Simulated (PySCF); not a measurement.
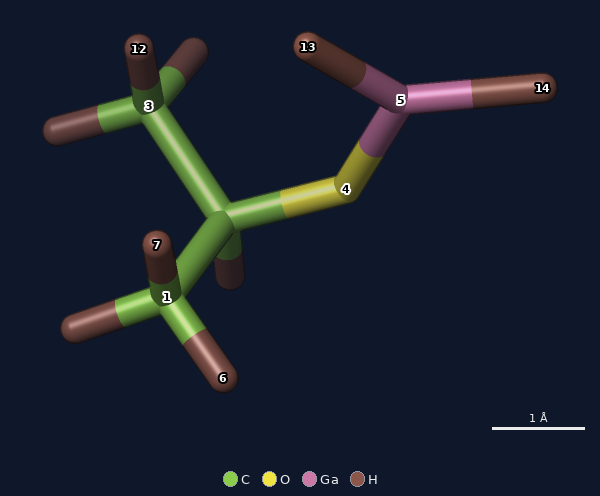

The structure (stick view, seen at a tilt; atoms are numbered from 1 in the order of the input). Sticks mark near contacts. Bond lengths as drawn: C–C 1.52 Å, C–H 1.10 to 1.11 Å, C–O 1.41 Å, Ga–H 1.56 to 1.57 Å and Ga–O 1.79 Å.

## NMR shielding calculation of C₃H₉GaO

- system: C₃H₉GaO
- method: GIAO PBE0/pcSseg-1 NMR shielding, non-relativistic, gas phase (PySCF 2.14.0)

The geometry comes from this level: PBE0-D3(BJ)/ma-def2-SVP. Figures and captions count atoms from 1; the log counts them from 0 in places.

## Input file
```
{"job": {"kind": "nmr", "xc": "PBE0", "basis": "pcSseg-1", "pop": false}, "charge": 0, "multiplicity": 1}
C     -0.808693     0.143163     1.288342
C     -0.489762    -0.626035     0.014285
C     -0.900418     0.137592    -1.236804
O      0.866610    -1.001152    -0.034701
Ga     2.314636     0.052998    -0.082392
H     -0.499871    -0.435323     2.172047
H     -0.282914     1.112623     1.304877
H     -1.887776     0.345991     1.372113
H     -1.061140    -1.573427     0.037199
H     -0.653975    -0.443446    -2.138221
H     -1.983051     0.338544    -1.244351
H     -0.378872     1.107831    -1.293870
H      2.133562     1.609197    -0.069510
H      3.636639    -0.767862    -0.133600
```

The first line tells a small driver script what to run in PySCF; the rest is the geometry in Å.

Hardware: 1 CPU thread, shared host.

Run as:
```bash
OMP_NUM_THREADS=1 python <driver script> task.json out
```

## The program's output
```
coarse grid: 50384 points
cycle   1  E = -2118.9332091386  dE = -2.395e-01  |g| = 1.213e+00  |ddm| = 3.210e+00
cycle   2  E = -2118.1584452747  dE =  7.748e-01  |g| = 2.259e+00  |ddm| = 2.214e+00
cycle   3  E = -2119.0679510455  dE = -9.095e-01  |g| = 4.916e-01  |ddm| = 1.929e+00
cycle   4  E = -2119.1118958511  dE = -4.394e-02  |g| = 9.684e-02  |ddm| = 3.746e-01
cycle   5  E = -2119.1129508315  dE = -1.055e-03  |g| = 2.463e-02  |ddm| = 8.992e-02
cycle   6  E = -2119.1130476570  dE = -9.683e-05  |g| = 9.525e-03  |ddm| = 2.390e-02
cycle   7  E = -2119.1130669818  dE = -1.932e-05  |g| = 1.220e-03  |ddm| = 6.618e-03
cycle   8  E = -2119.1130673063  dE = -3.245e-07  |g| = 3.707e-04  |ddm| = 1.574e-03
final grid: 106472 points
cycle   9  E = -2119.1131166403  dE = -2.796e-08  |g| = 4.794e-04  |ddm| = 1.650e-03
cycle  10  E = -2119.1131165922  dE =  4.816e-08  |g| = 6.769e-04  |ddm| = 9.520e-04
cycle  11  E = -2119.1131166946  dE = -1.024e-07  |g| = 1.211e-04  |ddm| = 5.797e-04
cycle  12  E = -2119.1131166974  dE = -2.779e-09  |g| = 1.300e-05  |ddm| = 8.791e-05
cycle  13  E = -2119.1131166974  dE = -3.638e-11  |g| = 2.861e-06  |ddm| = 1.369e-05
```

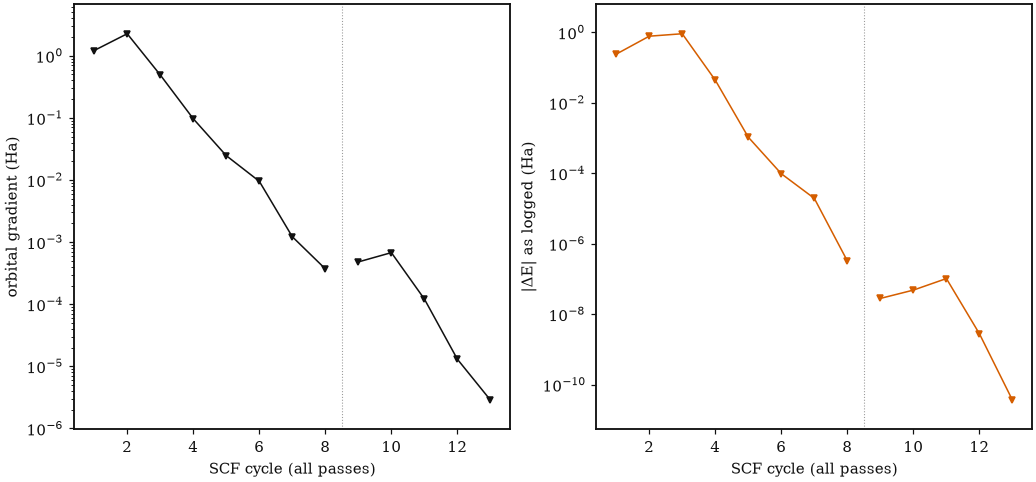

Convergence of the self-consistent field: orbital gradient and size of the energy change against the SCF cycle. The dotted line marks the change from a coarse to the final integration grid. The first 8 cycles use a coarse grid, the final grid takes over at cycle 9, and the field converges after 13 cycles in all.

```
converged SCF energy = -2119.1131166974

GIAO shielding tensors (ppm)
atom      isotropic    diamagn.    paramagn.     s11        s22        s33       span
  0 C      153.978     250.202     -96.223    131.535    147.337    183.063     51.527
  1 C      114.089     240.272    -126.183     88.188     98.964    155.114     66.926
  2 C      153.884     250.170     -96.286    131.400    147.184    183.067     51.667
  3 O      128.142     401.460    -273.318    -50.453    136.197    298.683    349.137
  4 Ga    1334.760    2640.304   -1305.544   1208.971   1346.463   1448.845    239.874
  5 H       29.770      30.077      -0.307     26.467     27.428     35.414      8.947
  6 H       30.122      31.522      -1.400     27.248     29.773     33.345      6.098
  7 H       30.115      29.968       0.147     26.010     27.775     36.560     10.550
  8 H       27.004      29.952      -2.948     23.608     25.719     31.684      8.077
  9 H       29.763      30.056      -0.293     26.459     27.428     35.403      8.943
 10 H       30.114      29.956       0.158     26.014     27.764     36.564     10.549
 11 H       30.138      31.509      -1.372     27.286     29.767     33.360      6.074
 12 H       25.333      28.423      -3.090     19.825     21.245     34.929     15.104
 13 H       26.071      27.815      -1.744     20.325     20.770     37.118     16.793
```

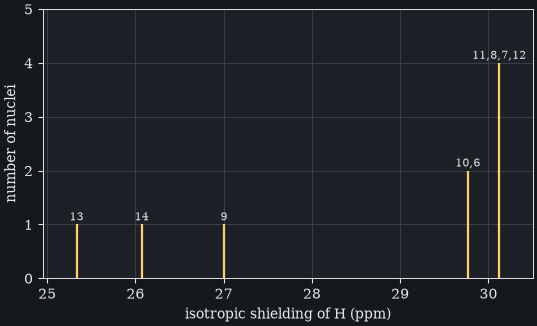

Isotropic shieldings of the hydrogen nuclei in this fixed geometry, labelled by atom number; shielding grows to the right, so chemical shift grows to the left. The least shielded is H13 (25.3 ppm), the most shielded H12 (30.1 ppm).

## Key numbers

- outcome: converged
- total energy: −2119.113117 hartree
- HOMO: −7.70 eV
- LUMO: −1.17 eV
- dipole moment: 1.18 D
- isotropic shielding, C: 114.1 to 154.0 ppm
- isotropic shielding, O: 128.1 ppm
- isotropic shielding, Ga: 1334.8 ppm
- isotropic shielding, H: 25.3 to 30.1 ppm
- wall time: 22 s
- peak memory: 0.95 GiB

## Notes

Spin–orbit coupling is left out, which matters for the heavy atoms.

Hardware used: one thread of AMD EPYC 7R43. The machine was shared with other jobs.
